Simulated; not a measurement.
The crystal is MoSSe/MoSSe (multilayer of trigonal-prismatic sheets).

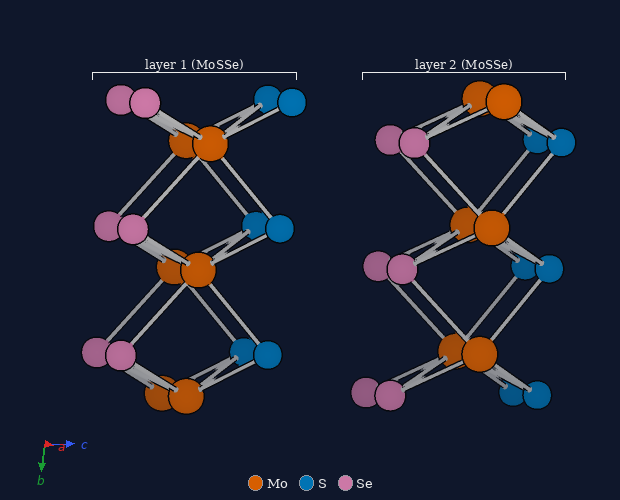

The structure (molybdenum orange, sulfur blue, selenium pink). 2×3×1 cells are drawn.

The cell holds 6 atoms: 2 Mo, 2 S and 2 Se. Its edges and angles: a = 3.214 Å, b = 3.214 Å, c = 42.100 Å, α = 90.0°, β = 90.0°, γ = 120.0°. Regions: layer 1 (MoSSe), 3 atoms (1 Mo, 1 S and 1 Se); layer 2 (MoSSe), 3 atoms (1 Mo, 1 S and 1 Se). Vacuum lies along c.

```xyz
6
Lattice="3.2142 0.0000 0.0000 -1.6071 2.7836 0.0000 0.0000 0.0000 42.1000" Properties=species:S:1:pos:R:3
Mo    0.0000    1.8557   18.0318
S     1.6071    0.9279   19.5650
Se    1.6071    0.9279   16.3226
Mo    1.6071    0.9279   24.2432
S     0.0000    1.8557   25.7774
Se    0.0000    1.8557   22.5346
```

The structure was relaxed with PBE-D3(BJ). The runs that relaxed it are not among those shown.

Gaps computed with an electronic-structure code without a self-energy: PBE 0.87 eV, PBE+SOC 0.85 eV and HSE06 1.31 eV.

Q: Estimate the G0W0@PBE gap with 9×9×1 mesh, 500 empty bands, screening to 70 eV, PAW set soft_1 files.

About 1.44 eV: on its mesh the run moves the gap from 0.88 eV by +0.56 eV. A band edge moves to another state on the way. Among the scalar-relativistic levels given, HSE06 is nearest (−0.13 eV). Bands and cutoff are finite, so the gap is not at the basis limit. The miss can reach some tenths of an eV and take either sign; the mesh is an error of its own. The mesh in the plane is coarse for a sheet; gap and any exciton binding can still move on denser ones. The many-body steps are scalar-relativistic: spin-orbit coupling is not in them.

Measured cost of this study's runs, whether or not they are used above (MoSeS, 6 atoms, k-mesh 9×9×1, cutoff 420 eV), all on 1 × NVIDIA H100 80GB HBM3 (shared by up to 6 runs) with 2 threads of AMD EPYC 7R13 (Zen 3), shared host:

| run | level | empty bands | screening cutoff | frequencies | wall time |
| --- | --- | --- | --- | --- | --- |
| SCF and bands | PBE | – | – | – | 11 s |
| G0W0 | PBE | 500 | 70 eV | contour deformation | 2.5 min |
| SCF and bands | HSE06 | – | – | – | 61 s |
| SCF and bands | PBE, spin-orbit | – | – | – | 11 s |

[Paths, hosts, dates, memory and timing lines, banners, echoed tables and standing remarks are left out of the program output.]

[Logs are printed without paths, hosts, clocks, repeated set-up lines and the standing remarks that a program may print on its own settings, such as how far it seeks lower states.]

[Runs of the session that timed out or met a known fault of the program may be left out.]

[Cells called generated may have been cut or substituted from an entry of the Crystallography Open Database or the Materials Project.]

[Hosts, paths, dates, database ids (printed as entryN), source tags and the programs' standing remarks are cut or masked in the printed files.]
